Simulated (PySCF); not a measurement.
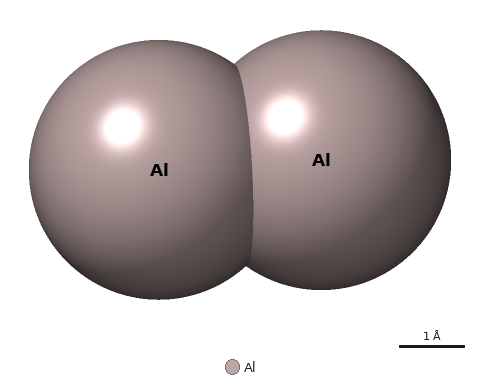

A diatomic species, drawn at its TPSS/def2-TZVPPD (UKS) bond length. State: charge −1, quartet. Singly occupied orbitals: π↑↑ σ↑. Program: PySCF 2.14.0; Al def2-TZVPPD; non-relativistic.

Give the equilibrium distance, the harmonic wavenumber and the dissociation energy to ground-configuration atoms with B2PLYP/def2-TZVPPD (UKS); CCSD(T)/def2-TZVPPD (UHF); HF/def2-TZVPPD (UHF); M06/def2-TZVPPD (UKS); MN15/def2-TZVPPD (UKS); PBE0/def2-TZVPPD (UKS); SCS-MP2/def2-TZVPPD (UHF); TPSS/def2-TZVPPD (UKS); r2SCAN/def2-TZVPPD (UKS).

The species is Al₂⁻.

```tsv
level	r_e (Å)	ω_e (cm⁻¹)	D_e (eV)
B2PLYP/def2-TZVPPD (UKS)	2.547	335	2.61
CCSD(T)/def2-TZVPPD (UHF)	2.548	343	2.70
HF/def2-TZVPPD (UHF)	2.562	340	1.83
M06/def2-TZVPPD (UKS)	2.534	333	2.88
MN15/def2-TZVPPD (UKS)	2.532	329	3.12
PBE0/def2-TZVPPD (UKS)	2.546	336	2.79
SCS-MP2/def2-TZVPPD (UHF)	2.520	366	2.48
TPSS/def2-TZVPPD (UKS)	2.556	328	2.80
r2SCAN/def2-TZVPPD (UKS)	2.549	334	2.90
```
